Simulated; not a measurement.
# Energy of PtS$_{2}$ along a strain of the cell

System: PtS$_{2}$ (slab, 3 atoms in the cell).
Method: DFT PBE+D3(BJ), scalar-relativistic, plane waves, PAW, no spin polarisation.

The 6 runs differ only in the geometry, by a strain of the cell at fixed fractional positions. Against run 4, the strain is εxx = η and εyy = η.

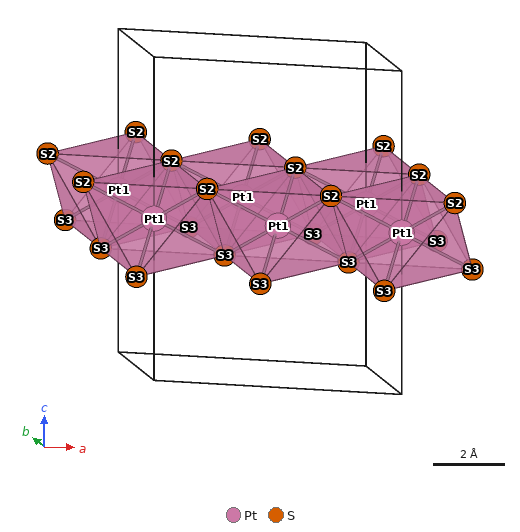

Figure 1. The structure of run 4 (polyhedral view of the 2 × 1 repeat of the cell, with the vacuum cut short, seen slightly off an axis; polyhedra are completed across the faces of the cell; atoms are numbered from 1 in the order of the input).

### Input of run 4
```yaml
crystal:
  lattice:
    - [3.612, 0.0, 0.0]
    - [-1.806, 3.1280837585, 0.0]
    - [0.0, 0.0, 32.0]
  atoms:
    - { symbol: Pt, position: [0.0, 0.0, 0.5] }
    - { symbol: S, position: [0.3333333333, 0.6666666667, 0.537796875] }
    - { symbol: S, position: [0.6666666667, 0.3333333333, 0.462203125] }
  periodic: [true, true, false]
basis:
  ecutwfc: 420
kpoints:
  mp_grid: { grid: [9, 9, 1] }
hamiltonian:
  xc: pbe
  dispersion: d3bj
scf:
  occupations: { method: gaussian, width: 0.02 }
output:
  forces: true
  stress: true
  eigenvalues: true
```

Command:
```bash
dft run input.yaml --threads 1 --pin off --max-ram 3072MiB --backend cpu --events-out ev --progress --plain --runs-dir out
```

Lattice vectors (Å) and fractional positions of run 4:
```
   3.612000    0.000000    0.000000
  -1.806000    3.128084    0.000000
   0.000000    0.000000   32.000000
Pt  0.000000  0.000000  0.500000
S   0.333333  0.666667  0.537797
S   0.666667  0.333333  0.462203
```

Run 3 differs from it as follows:
```diff
-    - [3.612, 0.0, 0.0]
-    - [-1.806, 3.1280837585, 0.0]
+    - [3.541, 0.0, 0.0]
+    - [-1.7705, 3.0665959548, 0.0]
```

### Results, with one run withheld

| run | strain parameter η (%) | free energy per atom, from the lowest run given (meV) | gap on the mesh (eV) |
| --- | --- | --- | --- |
| 1 | −7.8350 | 222.85 | 2.02 |
| 2 | −3.9313 | 25.78 | 1.95 |
| 3 | −1.9657 | ? | ? |
| 4 | 0.0000 | 0.00 | 1.78 |
| 5 | 1.9657 | 36.14 | 1.67 |
| 6 | 3.9313 | 97.92 | 1.56 |

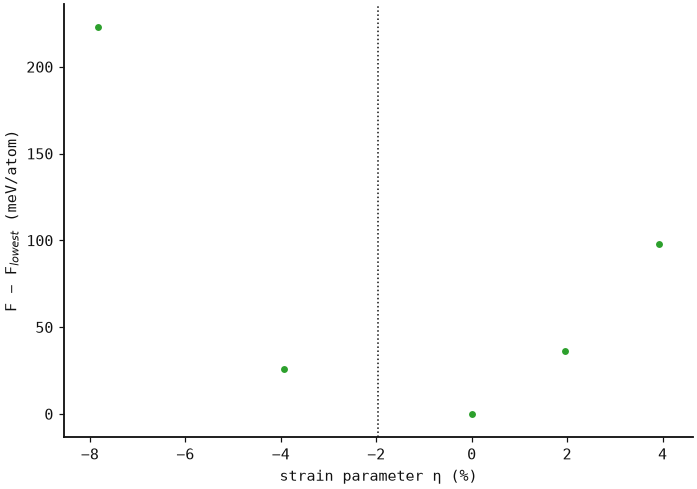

Figure 2. Free energy per atom of the runs given; the dotted line marks run 3.

What should run 3 give?

A cubic polynomial in the coordinate, fitted to the 5 runs given, misses them by at most 0.22 meV per atom. With x = η + 1.1739, it reads F = −7.6436 + 1.2488 x + 4.4881 x² − 0.13419 x³ (meV per atom). At run 3 it gives −5.75 meV per atom, and the run itself gives −5.39. The fit has its minimum at η = −1.3122 %. The gap on the mesh goes, without turning, from 2.02 eV in run 1 to 1.56 eV in run 6; run 3 has 1.87 eV. These are gaps of this functional on this mesh, which can miss the band edges; they aren't the measured gap.

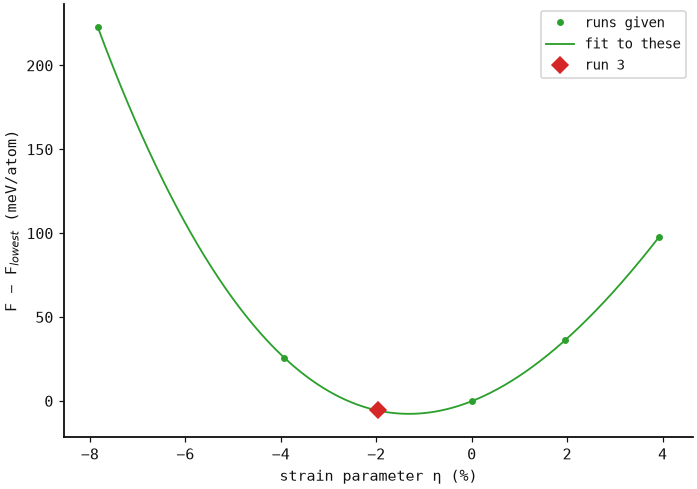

Figure 3. The fit and the withheld run.

### Output, shortened to warnings, some set-up lines, iterations and results (run 3)
```
Basis set: ecut = 420 eV, 6713 PW (Γ), exchange–correlation on 48×48×432 points (8 copies of the dense FFT grid, shifted against one another)
Symmetry: 12 space group operations
k-points: 12 of 81
Initial density: superposition of atomic densities (neutral atoms: chi_scale 0, normalization atom), corrected by the library's trained network
[...]
SCF iter   1: F=—  HF=-14329.058758 eV  |F-HF|=—  |Δ(HF+E_count)|=         —  Δρ=1.13e-3  dr2=3.99e-3  ethr=1.77e-3  ⟨swp⟩=15.0  Hψ=2205  notcnv=0
SCF iter   2: F=—  HF=-14329.058628 eV  |F-HF|=—  |Δ(HF+E_count)|=   1.30e-4  Δρ=6.04e-4  dr2=7.63e-4  ethr=1.33e-5  ⟨swp⟩=4.6  Hψ=748  notcnv=0
SCF iter   3: F=—  HF=-14329.058978 eV  |F-HF|=—  |Δ(HF+E_count)|=   3.50e-4  Δρ=3.29e-4  dr2=6.03e-4  ethr=2.54e-6  ⟨swp⟩=3.6  Hψ=565  notcnv=0
SCF iter   4: F=—  HF=-14329.058936 eV  |F-HF|=—  |Δ(HF+E_count)|=   4.17e-5  Δρ=8.06e-5  dr2=1.78e-5  ethr=2.01e-6  ⟨swp⟩=2.7  Hψ=368  notcnv=0
SCF iter   5: F=—  HF=-14329.059045 eV  |F-HF|=—  |Δ(HF+E_count)|=   1.09e-4  Δρ=2.09e-5  dr2=1.48e-6  ethr=5.95e-8  ⟨swp⟩=3.3  Hψ=542  notcnv=0
SCF iter   6: F=—  HF=-14329.059045 eV  |F-HF|=—  |Δ(HF+E_count)|=   1.77e-8  Δρ=5.40e-6  dr2=1.37e-7  ethr=4.92e-9  ⟨swp⟩=3.2  Hψ=493  notcnv=0
SCF iter   7: F=-14329.059045 eV  HF=-14329.059045 eV  |F-HF|=2.81e-9  |Δ(HF+E_count)|=   2.14e-8  Δρ=1.57e-6  dr2=8.06e-9  ethr=3.33e-10  ⟨swp⟩=12.6  Hψ=1464  notcnv=0
SCF 1 converged in 7 iterations: F = -14329.059045 eV  dr2 = 8.06e-9
SCF converged after 7 iterations
Free energy (F): -14329.059045 eV
Harris-Foulkes:  -14329.059045 eV  (|F-HF|=2.81e-9)
Internal energy: -14329.059045 eV  (E = F + TS)
E sigma→0 (E₀):  -14329.059045 eV
Fermi energy:    -5.446539 eV
--- Per-component energies (eV) ---
  E_band       = -810.079761
  E_kinetic    = 851.200329
  E_local      = -54521.705432  (includes V_loc(G=0)·N_el)
  E_nonlocal   = 255.040062
  E_hartree    = 26690.554905
  E_xc         = -456.212171
  E_vxc        = -477.991132  (∫ρ·V_xc dr)
  E_paw        = -10653.925391  (= ΣΔE_a)
  E_vpaw       = -297.730143  (= ΣTr[D̂ρ^β])
  E_aug_tail   = 0.000190  (compensation charges beyond the density's cutoff)
  E_ewald      = 23506.820650
  E_disp       = -0.832188  (pairwise vdW)
  E_smearing   = -0.000000  (= −TS)
  E_closure    = -0.000000  (closes the sum)
  Σ components = -14329.059045   (vs F -14329.059045, Δ=0.00e0)
--- Forces (eV/Å), atoms counted from 1 ---
  atom   1  Pt     0.00000000     0.00000000     0.00000000
  atom   2  S     -0.00000000    -0.00000000     0.42936873
  atom   3  S      0.00000000     0.00000000    -0.42936873
  max |Σ_I F_I| component: 2.31e-18 eV/Å
--- 2D stress c σ (N/m, compression-positive) ---
        1.308869      -0.000000       0.000000
       -0.000000       1.308869       0.000000
        0.000000       0.000000       0.000000
  P = ½ c Tr σ = 1.3089 N/m
```

Notes: Spin–orbit coupling is left out, which matters for Pt.

Cost: 6 timed runs behind this (PBE+D3(BJ) single point; inputs of 3 atoms) needed 2.9 to 3.8 s of wall time each (median 3.4 s), on one thread of Intel Xeon 6975P-C (Granite Rapids). The hosts were shared, so the times are rough. The program was a development build.
